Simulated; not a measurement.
# C3Si2: levels of theory

The task, for C3Si2: compare levels of theory; the runs are relaxing the atoms and harmonic vibrations.

Method: DFT PBE0, Gaussian basis aug-cc-pV(T+d)Z, and further levels as typed in the inputs.

1 further run of the same task is left out (it didn't finish).

## Step 1: The system as given

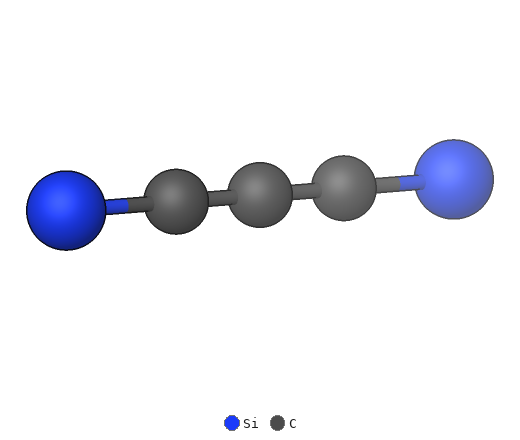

Start, viewed from a chosen angle; silicon blue, carbon dark grey.

Structure file:

```xyz
5

Si    0.0000    0.0000   -2.9800
C     0.0000    0.0000   -1.2900
C     0.0000    0.0000    0.0000
C     0.0000    0.0000    1.2900
Si    0.0000    0.0000    2.9800
```

## Step 2: Relaxing the atoms: C3Si2

Contents of input.yaml:

```yaml
relax:
  f_tol: 0.001
  max_steps: 200
crystal:
  periodic: [false, false, false]
  atoms:
    - { symbol: Si, position_ang: [0.0, 0.0, -2.98] }
    - { symbol: C, position_ang: [0.0, 0.0, -1.29] }
    - { symbol: C, position_ang: [0.0, 0.0, 0.0] }
    - { symbol: C, position_ang: [0.0, 0.0, 1.29] }
    - { symbol: Si, position_ang: [0.0, 0.0, 2.98] }
basis:
  gaussian: { orbitals: "aug-cc-pV(T+d)Z.json" }
hamiltonian:
  xc: pbe0
```

The run is started by

```bash
$ dft run input.yaml --threads 4 --pin off --max-ram 6144MiB --backend cpu --events-out ev --progress --plain --runs-dir out
```

What it wrote:

```text
Warning: RAYON_NUM_THREADS=4 ignored (pool sized by the plan → 4); use --threads N
The last accepted step is kept in <dir> (removed where the run ends without a failure and the disk answers)
Engine: dft, aarch64-unknown-linux-gnu
Functional definition: PBE0
  parameter a = 0.25
  parameter kappa = 0.804
  parameter beta = 0.06672455060314922
  exchange = (1 - a)*pbe_x(kappa = kappa, mu = beta*pi^2/3) + a*exact_x
  correlation = pbe_c(beta = beta)
1375 factors; their error is unknown
mean field evaluation 1: about -18833.1684 eV, gradient 8.0e1 eV
mean field evaluation 2: about -18671.2318 eV, gradient 2.0e2 eV
mean field evaluation 4: about -18850.4449 eV, gradient 2.6e1 eV
mean field evaluation 8: about -18852.1417 eV, gradient 4.0e-2 eV
mean field evaluation 16: about -18852.2470 eV, gradient 5.3e-5 eV
mean field -18852.24701982 eV, -692.8072994665 hartree, gradient 1.4e-5 eV, S^2 0.000000; 0 other end points of the search recorded, 0 dependent functions left out
the calculation of the forces begins
reference -18852.24706400 eV, -692.8073010899 hartree; 23, 23 occupied and 225, 225 virtual orbitals, 1375 factors
relax step   1: F+E_penalty+E_count = -18852.24701982 eV  Δ(F+E_penalty+E_count) = +0.000e0 eV  max|allowed force component| = 3.057e-1 eV/Å  Δτ_max = 0.0000 Å  (36 SCF iters, accepted)
these checks for a lower state are left out or cut short: starts, cluster_reference, orbital_swaps, neighbouring_geometries, increment
1375 factors; their error is unknown
mean field -18852.25099456 eV, -692.8074455356 hartree, gradient 7.5e-6 eV, S^2 0.000000; 0 other end points of the search recorded, 0 dependent functions left out
the calculation of the forces begins
reference -18852.25103871 eV, -692.8074471578 hartree; 23, 23 occupied and 225, 225 virtual orbitals, 1375 factors
relax step   2: F+E_penalty+E_count = -18852.25099456 eV  Δ(F+E_penalty+E_count) = -3.975e-3 eV  max|allowed force component| = 1.367e-1 eV/Å  Δτ_max = 0.0091 Å  (39 SCF iters, accepted)
these checks for a lower state are left out or cut short: starts, cluster_reference, orbital_swaps, neighbouring_geometries, increment
1375 factors; their error is unknown
mean field evaluation 32: about -18852.2516 eV, gradient 7.4e-6 eV
mean field -18852.25155155 eV, -692.8074660044 hartree, gradient 7.4e-6 eV, S^2 0.000000; 0 other end points of the search recorded, 0 dependent functions left out
the calculation of the forces begins
reference -18852.25159565 eV, -692.8074676252 hartree; 23, 23 occupied and 225, 225 virtual orbitals, 1375 factors
relax step   3: F+E_penalty+E_count = -18852.25155155 eV  Δ(F+E_penalty+E_count) = -5.570e-4 eV  max|allowed force component| = 4.096e-3 eV/Å  Δτ_max = 0.0045 Å  (40 SCF iters, accepted)
these checks for a lower state are left out or cut short: starts, cluster_reference, orbital_swaps, neighbouring_geometries, increment
1375 factors; their error is unknown
mean field -18852.25155171 eV, -692.8074660103 hartree, gradient 9.7e-6 eV, S^2 0.000000; 0 other end points of the search recorded, 0 dependent functions left out
the calculation of the forces begins
reference -18852.25159582 eV, -692.8074676311 hartree; 23, 23 occupied and 225, 225 virtual orbitals, 1375 factors
relax step   4: F+E_penalty+E_count = -18852.25155171 eV  Δ(F+E_penalty+E_count) = -1.624e-7 eV  max|allowed force component| = 1.055e-5 eV/Å  Δτ_max = 0.0000 Å  (26 SCF iters, accepted)
1375 factors; their error is unknown
mean field -18852.25155171 eV, -692.8074660103 hartree, gradient 1.1e-5 eV, S^2 0.000000; 1 other end points of the search recorded, 0 dependent functions left out
the calculation of the forces begins
reference -18852.25159582 eV, -692.8074676311 hartree; 23, 23 occupied and 225, 225 virtual orbitals, 1375 factors
Total energy: -18852.25159582 eV, -692.8074676311 hartree
Atom 0 at    -0.000000     0.000000    -2.966381 Å, force     0.000000     0.000000     0.000000 eV/Å
Atom 1 at    -0.000000     0.000000    -1.284932 Å, force    -0.000000    -0.000000    -0.000011 eV/Å
Atom 2 at     0.000000    -0.000000     0.000000 Å, force    -0.000000    -0.000000     0.000000 eV/Å
Atom 3 at     0.000000    -0.000000     1.284932 Å, force     0.000000     0.000000     0.000011 eV/Å
Atom 4 at    -0.000000     0.000000     2.966381 Å, force    -0.000000     0.000000    -0.000000 eV/Å
Dipole moment:     0.000000     0.000000     0.000000 e Å
```

Wall time 39 s (4 threads of Arm Neoverse N1, shared host); peak memory 0.8 GiB.

Step by step:

```csv
step,E - E(step 1) (eV),largest force component (eV/Å)
1,0.0000,0.3057
2,-0.0040,0.1367
3,-0.0045,0.0041
4,-0.0045,0.0000
```

Step 1 is the start.

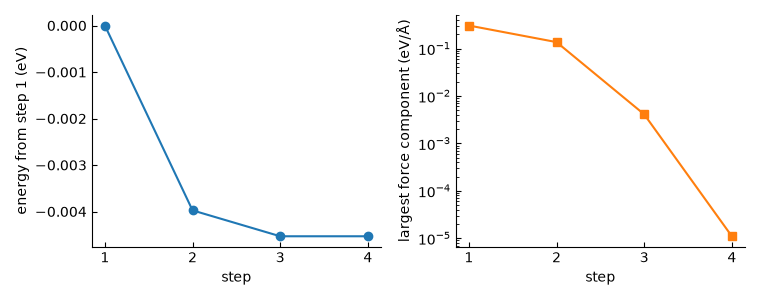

Energy and largest force along the relaxation.

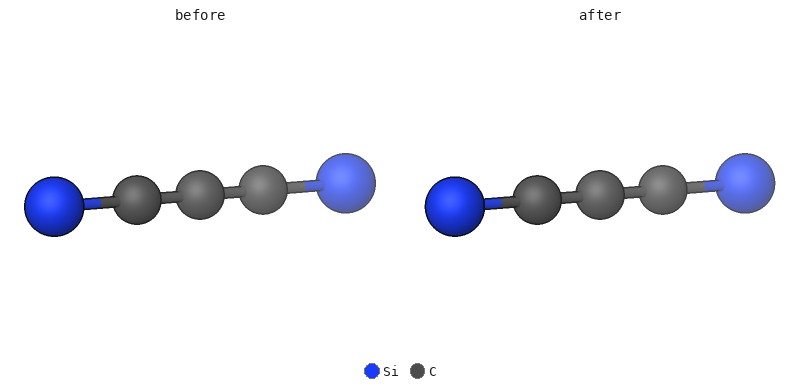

The structure before (left) and after (right) the relaxation, drawn at the same scale. The change is too small to see at this scale.

Before: Bond lengths: Si1–C2 1.690 Å, C2–C3 1.290 Å, C3–C4 1.290 Å, C4–Si5 1.690 Å. Angles: Si1–C2–C3 180.0°, C2–C3–C4 180.0°, C3–C4–Si5 180.0°.

After: Bond lengths: Si1–C2 1.681 Å, C2–C3 1.285 Å, C3–C4 1.285 Å, C4–Si5 1.681 Å. Angles: Si1–C2–C3 180.0°, C2–C3–C4 180.0°, C3–C4–Si5 180.0°.

(Part 1 of 2 ends here.)
